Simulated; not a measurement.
# Molecular dynamics, with input and output: Si (charge +7) (part 2 of 2)

The same run, continued: Si (defect cell, 17 atoms in the cell, total charge +7); DFT PBE, scalar-relativistic, plane waves, PAW, PAW set soft_1, no spin polarisation; cutoff 420 eV, 2×2×2 k-mesh, Fermi–Dirac smearing of 0.02 eV. One setting was made poor on purpose. It belongs to a series of runs on one base structure; here: an input spoilt on purpose.

Geometry of the input (Å; fractional positions):
```
0.0000  5.4300  5.4300
5.4300  0.0000  5.4300
5.4300  5.4300  0.0000
Si 0.0155  0.0213  -0.0601
Si 0.1267  0.1459  0.1054
Si -0.0159  0.0341  0.5102
Si 0.0967  0.2263  0.5658
Si -0.0453  0.5053  0.0282
Si 0.1340  0.6050  0.1429
Si -0.0523  0.5911  0.4948
Si 0.0628  0.6512  0.6566
Si 0.5148  -0.0086  -0.0073
Si 0.6142  0.1666  0.0863
Si 0.4392  0.0296  0.5412
Si 0.6248  0.1615  0.5992
Si 0.5032  0.5313  -0.0231
Si 0.6003  0.6060  0.1650
Si 0.4416  0.5064  0.5283
Si 0.6055  0.6294  0.6284
Si 0.8609  0.9711  0.3022
```

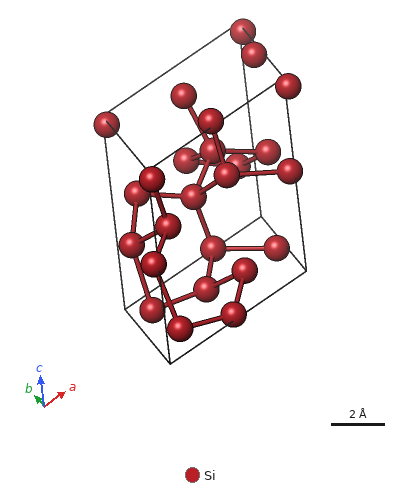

Fig. 1: The geometry at step 14 of the log (ball-and-stick view of the cell of the calculation, seen slightly off an axis).

## Trajectory as extended XYZ (Å, eV, eV/Å), 12 of the 26 frames kept, from step=0 to step=25
```
17
Lattice="0.0000 5.4300 5.4300 5.4300 0.0000 5.4300 5.4300 5.4300 0.0000" Properties=species:S:1:pos:R:3:forces:R:3 step=0 time_fs=0.0 energy=-10847.55686 temperature=1680.0
Si   -0.2109   -0.2425    0.1997   -0.5425   0.1169   0.0497
Si    1.3646    1.2599    1.4802   -0.9756   0.7983   0.1237
Si    2.9555    2.6838    0.0990   -0.9937   0.3881   0.0764
Si    4.3011    3.5973    1.7535   -0.0812  -0.1402  -0.6035
Si    2.8972   -0.0925    2.4983    0.1228   0.7378   1.3648
Si    4.0607    1.5033    4.0127   -0.4625  -1.7507   0.4413
Si    5.8968    2.4027    2.9258   -1.0324  -0.9469  -0.1223
Si    7.1008    3.9059    3.8766    1.4057   2.1594   1.9474
Si   -0.0862    2.7560    2.7487   -0.1049  -0.3034  -0.8107
Si    1.3733    3.8038    4.2395   -0.3730   0.7678  -0.3917
Si    3.0998    5.3238    2.5459   -1.4951   1.1744   0.5791
Si    4.1302    6.6464    4.2696   -0.0304   0.6999  -1.6267
Si    2.7592    2.6071    5.6172    0.9817   0.5220  -0.7544
Si    4.1865    4.1553    6.5504    1.0485  -0.8076   0.2620
Si    5.6185    5.2666    5.1478    1.7778  -0.7562   0.6471
Si    6.8298    6.7002    6.7057    0.2303  -2.6677  -0.4782
Si    6.9140    6.3156    9.9481    0.5245   0.0080  -0.7039
17
Lattice="0.0000 5.4300 5.4300 5.4300 0.0000 5.4300 5.4300 5.4300 0.0000" Properties=species:S:1:pos:R:3:forces:R:3 step=2 time_fs=6.0 energy=-10847.68785 temperature=1741.4
Si   -0.2709   -0.2580    0.1990    0.0004   0.6507  -0.7658
Si    1.3353    1.2317    1.4364   -0.6246   0.8740   0.6675
Si    2.9640    2.6600    0.0526   -0.6694   0.8315   1.0725
Si    4.3368    3.6740    1.7391   -0.8347  -0.2331  -0.1880
Si    2.8620   -0.1310    2.4886    0.2075   0.7470   1.0649
Si    4.0957    1.4674    3.9612   -1.8560  -2.2386   1.3521
Si    5.8134    2.3349    2.9392    0.4166   1.1925  -0.0637
Si    7.1216    3.9151    3.9248    0.2822   0.9875   1.0118
Si   -0.0395    2.7229    2.8051   -0.1679  -0.0686  -1.0777
Si    1.4162    3.8395    4.2406   -0.3527   0.8653  -0.4401
Si    3.0109    5.3978    2.5171   -0.9210   0.6113   0.6963
Si    4.2025    6.6805    4.2833   -0.0751   0.0659  -1.8064
Si    2.7815    2.5800    5.5762    0.9528   0.2595  -0.4684
Si    4.2053    4.1032    6.6010    1.2456  -0.6091  -0.0828
Si    5.6618    5.2775    5.1816    1.0778  -1.1490   0.7741
Si    6.7775    6.7312    6.7134    0.8222  -2.2371  -0.9529
Si    6.9168    6.3658    9.9594    0.4963  -0.5499  -0.7934
17
Lattice="0.0000 5.4300 5.4300 5.4300 0.0000 5.4300 5.4300 5.4300 0.0000" Properties=species:S:1:pos:R:3:forces:R:3 step=5 time_fs=15.0 energy=-10847.42511 temperature=1616.3
Si   -0.3578   -0.2636    0.1767    1.0041   1.4814  -1.9378
Si    1.2784    1.2087    1.3876   -0.1144   0.5020   1.1646
Si    2.9637    2.6439    0.0104    0.1975   0.8686   1.9940
Si    4.3688    3.7816    1.7168   -1.5588  -0.8542   1.0146
Si    2.8145   -0.1717    2.4959    0.4203   0.5650   0.0827
Si    4.1000    1.3596    3.9185   -3.2598  -2.8120   2.2716
Si    5.7030    2.2663    2.9540    1.9294   3.0446  -1.0432
Si    7.1570    3.9491    4.0180   -0.5147  -0.0275  -0.0520
Si    0.0280    2.6738    2.8636    0.2354   0.6686  -1.4310
Si    1.4722    3.9123    4.2324   -0.3906   0.5874  -0.3107
Si    2.8600    5.5202    2.4905    0.4563  -0.4550   0.9231
Si    4.3084    6.7299    4.2641   -0.3984  -1.0727  -1.0144
Si    2.8355    2.5453    5.5052    0.4411   0.2269  -0.0067
Si    4.2612    4.0127    6.6748    0.7598  -0.0681  -0.2372
Si    5.7469    5.2674    5.2495   -0.6497  -1.1217   0.4559
Si    6.7193    6.7301    6.7028    1.1778  -0.6492  -0.9880
Si    6.9318    6.4272    9.9576    0.2646  -0.8839  -0.8853
17
Lattice="0.0000 5.4300 5.4300 5.4300 0.0000 5.4300 5.4300 5.4300 0.0000" Properties=species:S:1:pos:R:3:forces:R:3 step=7 time_fs=21.0 energy=-10847.41591 temperature=1609.4
Si   -0.4020   -0.2463    0.1343    1.3249   1.3093  -1.8095
Si    1.2379    1.2020    1.3721    0.2158   0.1734   1.0247
Si    2.9651    2.6465    0.0116    0.8265   0.4329   2.1263
Si    4.3673    3.8415    1.7151   -1.6609  -0.9717   1.3522
Si    2.7889   -0.1899    2.5039    0.4661   0.1611  -0.5902
Si    4.0555    1.2458    3.9231   -2.1468  -1.9967   1.5191
Si    5.6562    2.2642    2.9502    1.2506   2.6884  -0.9090
Si    7.1740    3.9730    4.0810   -0.4842  -0.3624  -0.7213
Si    0.0759    2.6499    2.8813    0.5878   1.1178  -1.4507
Si    1.5035    3.9704    4.2218   -0.3587   0.1647  -0.1498
Si    2.7641    5.5965    2.4869    1.5376  -1.1619   1.1587
Si    4.3733    6.7485    4.2341   -0.9067  -1.5276  -0.0963
Si    2.8792    2.5256    5.4571    0.0413   0.4952   0.2882
Si    4.3110    3.9504    6.7204    0.1265   0.3695  -0.3792
Si    5.7966    5.2430    5.3024   -1.8240  -1.0874   0.0363
Si    6.6981    6.7166    6.6804    0.9106   0.7984  -0.6558
Si    6.9464    6.4551    9.9429    0.0936  -0.6032  -0.7438
17
Lattice="0.0000 5.4300 5.4300 5.4300 0.0000 5.4300 5.4300 5.4300 0.0000" Properties=species:S:1:pos:R:3:forces:R:3 step=9 time_fs=27.0 energy=-10847.40247 temperature=1603.3
Si   -0.4299   -0.2135    0.0704    1.5962   0.2858  -0.5469
Si    1.2000    1.1973    1.3691    0.5569  -0.2396   0.5416
Si    2.9764    2.6544    0.0388    1.1355   0.0017   1.8987
Si    4.3455    3.8898    1.7296   -1.4474  -0.5806   1.0231
Si    2.7689   -0.2060    2.5046    0.2678  -0.2168  -1.1895
Si    3.9847    1.1080    3.9459   -0.6625  -0.3241   0.0929
Si    5.6246    2.2948    2.9355    0.1822   1.5884  -0.3102
Si    7.1852    3.9922    4.1352   -0.1764  -0.7344  -1.2372
Si    0.1309    2.6397    2.8814    0.7430   1.3971  -1.0661
Si    1.5304    4.0304    4.2092   -0.2921  -0.4059  -0.0321
Si    2.6870    5.6586    2.4974    2.3592  -1.6586   1.2833
Si    4.4271    6.7484    4.2028   -1.2445  -1.6384   0.6037
Si    2.9235    2.5122    5.4124   -0.1515   0.9514   0.6015
Si    4.3624    3.8924    6.7612   -0.5642   0.5442  -0.6585
Si    5.8241    5.2053    5.3559   -2.6603  -0.9286  -0.2203
Si    6.6881    6.7127    6.6498    0.4875   1.9676  -0.4272
Si    6.9621    6.4757    9.9192   -0.1294  -0.0091  -0.3567
17
Lattice="0.0000 5.4300 5.4300 5.4300 0.0000 5.4300 5.4300 5.4300 0.0000" Properties=species:S:1:pos:R:3:forces:R:3 step=11 time_fs=33.0 energy=-10847.25290 temperature=1537.7
Si   -0.4378   -0.1775    0.0002    2.2361  -1.1616   1.2987
Si    1.1689    1.1897    1.3728    0.7402  -0.6500   0.0792
Si    3.0015    2.6626    0.0893    1.1375  -0.2230   1.3106
Si    4.3057    3.9311    1.7567   -1.1770  -0.0522   0.5827
Si    2.7521   -0.2248    2.4904   -0.1229  -0.6508  -1.9678
Si    3.9046    0.9662    3.9703   -0.2804   1.5292  -0.9695
Si    5.5959    2.3453    2.9167   -0.1267   0.7062   0.0728
Si    7.1941    4.0025    4.1746    0.0652  -1.0115  -1.3142
Si    0.1948    2.6466    2.8686    0.5685   1.2961  -0.2666
Si    1.5538    4.0854    4.1963   -0.1247  -0.9780   0.0703
Si    2.6386    5.7005    2.5236    2.6145  -1.7699   1.0295
Si    4.4658    6.7285    4.1784   -1.2772  -1.2542   0.7380
Si    2.9661    2.5106    5.3752   -0.3287   1.3653   0.7872
Si    4.4070    3.8410    6.7939   -1.1386   0.5551  -0.9273
Si    5.8191    5.1562    5.4069   -2.8164  -0.6097  -0.1757
Si    6.6844    6.7325    6.6137    0.3776   2.3459  -0.3786
Si    6.9762    6.4962    9.8911   -0.3470   0.5629   0.0306
17
Lattice="0.0000 5.4300 5.4300 5.4300 0.0000 5.4300 5.4300 5.4300 0.0000" Properties=species:S:1:pos:R:3:forces:R:3 step=14 time_fs=42.0 energy=-10847.35330 temperature=1601.2
Si   -0.3954   -0.1534   -0.0703    2.6587  -2.0826   2.6841
Si    1.1397    1.1628    1.3784    0.8078  -0.7500  -0.4561
Si    3.0637    2.6686    0.1929    0.4833  -0.5751   0.2052
Si    4.2202    3.9937    1.8093   -0.5789   0.4927   0.0877
Si    2.7225   -0.2703    2.4228   -0.5087  -1.2588  -2.2276
Si    3.7762    0.7935    3.9832   -0.4458   3.0424  -1.0647
Si    5.5503    2.4346    2.8907    0.0871  -0.2880   0.2426
Si    7.2097    3.9950    4.2038    0.1935  -0.8891  -0.9452
Si    0.3026    2.6840    2.8467   -0.0249   0.3238   0.9047
Si    1.5865    4.1446    4.1794    0.0581  -1.2997   0.3964
Si    2.6247    5.7242    2.5829    1.9794  -1.1913  -0.2908
Si    4.4960    6.6726    4.1576   -0.7228  -0.1424   0.4325
Si    3.0218    2.5387    5.3363   -0.5852   1.0292   0.4419
Si    4.4458    3.7767    6.8219   -1.7946   0.4814  -0.7475
Si    5.7500    5.0706    5.4801   -1.4521   0.3500  -0.1878
Si    6.6878    6.8141    6.5511    0.4209   1.4033  -0.1561
Si    6.9888    6.5425    9.8517   -0.5758   1.3543   0.6806
17
Lattice="0.0000 5.4300 5.4300 5.4300 0.0000 5.4300 5.4300 5.4300 0.0000" Properties=species:S:1:pos:R:3:forces:R:3 step=16 time_fs=48.0 energy=-10847.66826 temperature=1764.9
Si   -0.3267   -0.1680   -0.0782    1.5270  -1.5599   1.8374
Si    1.1324    1.1335    1.3761    0.4994  -0.3943  -0.3941
Si    3.1141    2.6643    0.2675   -0.0459  -0.6753  -0.5315
Si    4.1528    4.0422    1.8466   -0.0741   0.4539  -0.0994
Si    2.6957   -0.3191    2.3434   -0.2863  -1.2610  -1.7164
Si    3.6839    0.7223    3.9753    0.0916   2.4080   0.0979
Si    5.5207    2.4918    2.8767    0.3710  -0.3878   0.1003
Si    7.2230    3.9759    4.2081    0.0401  -0.6027  -0.2561
Si    0.3755    2.7159    2.8437   -0.2811  -0.2842   0.9824
Si    1.6089    4.1647    4.1736    0.0440  -1.1767   0.5503
Si    2.6473    5.7207    2.6209    1.2428  -0.3749  -0.8754
Si    4.5038    6.6307    4.1512   -0.4204   0.3583   0.3018
Si    3.0506    2.5742    5.3178   -0.6156   0.5635  -0.0018
Si    4.4451    3.7412    6.8288   -1.9848  -0.0252  -0.0790
Si    5.6786    5.0170    5.5260    0.0941   1.2626  -0.7613
Si    6.6963    6.8924    6.5064    0.2599   0.2729   0.1394
Si    6.9888    6.5930    9.8346   -0.4615   1.4228   0.7054
17
Lattice="0.0000 5.4300 5.4300 5.4300 0.0000 5.4300 5.4300 5.4300 0.0000" Properties=species:S:1:pos:R:3:forces:R:3 step=18 time_fs=54.0 energy=-10847.66774 temperature=1779.5
Si   -0.2392   -0.2022   -0.0637   -0.0988  -1.0283   0.6772
Si    1.1315    1.0993    1.3691    0.2656   0.2459  -0.0648
Si    3.1644    2.6516    0.3360   -0.3482  -0.8213  -1.1059
Si    4.0846    4.0961    1.8829    0.7520  -0.0872  -0.3608
Si    2.6652   -0.3836    2.2430    0.0676  -0.9466  -0.5500
Si    3.5924    0.6805    3.9681    0.7794   1.4908   0.7789
Si    5.4953    2.5446    2.8640    0.4610  -0.3242  -0.0278
Si    7.2368    3.9492    4.2090   -0.1491  -0.2880   0.1521
Si    0.4451    2.7445    2.8524   -0.7111  -0.8537   0.4960
Si    1.6320    4.1705    4.1747    0.0877  -0.7713   0.7247
Si    2.6852    5.7126    2.6486    0.2140   0.7467  -0.8958
Si    4.5065    6.5931    4.1485   -0.1509   0.8163   0.3118
Si    3.0719    2.6168    5.2991   -0.5902   0.0112  -0.5143
Si    4.4202    3.7051    6.8350   -1.6523  -0.6568   0.7893
Si    5.6078    4.9786    5.5627    1.3499   1.8885  -1.3650
Si    6.7080    6.9746    6.4632    0.0147  -0.5718   0.5140
Si    6.9831    6.6611    9.8260   -0.2914   1.1498   0.4403
17
Lattice="0.0000 5.4300 5.4300 5.4300 0.0000 5.4300 5.4300 5.4300 0.0000" Properties=species:S:1:pos:R:3:forces:R:3 step=20 time_fs=60.0 energy=-10847.16949 temperature=1558.0
Si   -0.1523   -0.2494   -0.0404   -1.3597  -0.6570  -0.1139
Si    1.1339    1.0680    1.3613    0.2380   0.9049   0.2982
Si    3.2107    2.6287    0.3913   -0.4456  -0.9610  -1.4438
Si    4.0255    4.1489    1.9146    1.6670  -1.0338  -0.8569
Si    2.6352   -0.4599    2.1353    0.0950  -0.3927   0.7279
Si    3.5099    0.6570    3.9699    1.1792   0.7273   0.7891
Si    5.4755    2.5936    2.8510    0.5216  -0.2458  -0.0608
Si    7.2488    3.9189    4.2115   -0.3123   0.0377   0.2630
Si    0.5062    2.7627    2.8673   -1.2245  -1.3753  -0.1089
Si    1.6564    4.1670    4.1846    0.1881  -0.1623   0.7178
Si    2.7257    5.7140    2.6657   -1.0567   2.0065  -0.4383
Si    4.5074    6.5654    4.1498    0.0948   1.2248   0.3997
Si    3.0861    2.6597    5.2740   -0.5076  -0.6248  -0.8886
Si    4.3754    3.6610    6.8505   -0.5324  -0.9403   1.1897
Si    5.5527    4.9629    5.5831    1.8110   1.8007  -1.4468
Si    6.7201    7.0505    6.4262   -0.2009  -1.0036   0.7851
Si    6.9738    6.7437    9.8227   -0.1550   0.6947   0.1875
17
Lattice="0.0000 5.4300 5.4300 5.4300 0.0000 5.4300 5.4300 5.4300 0.0000" Properties=species:S:1:pos:R:3:forces:R:3 step=23 time_fs=69.0 energy=-10846.34346 temperature=1194.9
Si   -0.0543   -0.3347   -0.0086   -2.1548  -0.1555  -0.4552
Si    1.1439    1.0430    1.3573    0.4935   1.3391   0.5352
Si    3.2706    2.5718    0.4413   -0.3994  -0.9021  -1.3864
Si    3.9756    4.2020    1.9407    1.8242  -1.7685  -1.4453
Si    2.5899   -0.5821    1.9923   -0.6232   0.4464   1.7838
Si    3.4125    0.6365    3.9902    1.1654  -0.0804   0.4567
Si    5.4588    2.6625    2.8298    0.8083  -0.1188  -0.0371
Si    7.2594    3.8754    4.2212   -0.3618   0.7478   0.1924
Si    0.5687    2.7576    2.8861   -1.5804  -1.5460  -0.4758
Si    1.6974    4.1601    4.2144    0.0533   0.6505  -0.0110
Si    2.7591    5.7654    2.6833   -2.0599   2.7703   0.0908
Si    4.5113    6.5525    4.1617    0.2716   1.4310   0.5601
Si    3.0972    2.7077    5.2155    0.0831  -1.4437  -0.8565
Si    4.3016    3.5731    6.9003    1.5585  -0.8031   0.7440
Si    5.5101    4.9781    5.5824    1.4526   0.8341  -0.7400
Si    6.7327    7.1414    6.3888   -0.4544  -1.1758   0.9264
Si    6.9563    6.8823    9.8220   -0.0765  -0.2254   0.1181
17
Lattice="0.0000 5.4300 5.4300 5.4300 0.0000 5.4300 5.4300 5.4300 0.0000" Properties=species:S:1:pos:R:3:forces:R:3 step=25 time_fs=75.0 energy=-10846.20982 temperature=1165.3
Si   -0.0203   -0.3956    0.0063   -2.2319   0.2244  -0.2886
Si    1.1576    1.0461    1.3624    0.6223   1.1982   0.2768
Si    3.3048    2.5191    0.4532   -0.4284  -0.6420  -1.0489
Si    3.9702    4.2118    1.9370    0.9595  -1.1295  -1.2728
Si    2.5510   -0.6595    1.9216   -0.9767   0.6413   1.8733
Si    3.3650    0.6227    4.0117    1.0424  -0.5162   0.2836
Si    5.4596    2.7070    2.8149    0.8789  -0.1097   0.0270
Si    7.2610    3.8564    4.2311   -0.1857   1.5237   0.1537
Si    0.5869    2.7304    2.8921   -1.3679  -1.1745  -0.1536
Si    1.7262    4.1641    4.2357   -0.2551   0.9416  -0.7784
Si    2.7514    5.8418    2.6955   -1.6117   1.8976  -0.1849
Si    4.5180    6.5659    4.1780    0.2554   1.3763   0.4477
Si    3.1048    2.7192    5.1625    0.6810  -1.6398  -0.3719
Si    4.2719    3.5009    6.9465    2.0459  -0.5681   0.0840
Si    5.5048    5.0032    5.5688    1.1381   0.1086  -0.1898
Si    6.7347    7.1848    6.3777   -0.3874  -1.0965   0.8817
Si    6.9433    6.9742    9.8235   -0.1786  -1.0353   0.2610
```

## Key numbers

- outcome: finished
- mean temperature over the second half: 1511 K
- trajectory: 25 steps, 75 fs
- ensemble: nvt_nose_hoover
- temperature in the input: 1680.0 K
- time step: 3.0 fs
- electrons treated: 61
- potential energy (free energy of the electrons) (last step): −10846.2098 eV
- Fermi energy (last step): 6.173 eV
- largest force (length of the vector) (last step): 2.497 eV/Å
- wall time: 2.2 min
- peak memory: 0.57 GiB

## Remarks

A deliberately poor setting: bad input. The input asks for low accuracy. The k-point mesh may be coarse for a cell of this size, so the results may not be converged. So short a trajectory is not equilibrated.

Hardware: one thread of Arm Neoverse V2. The host was shared, and the program was a development build.
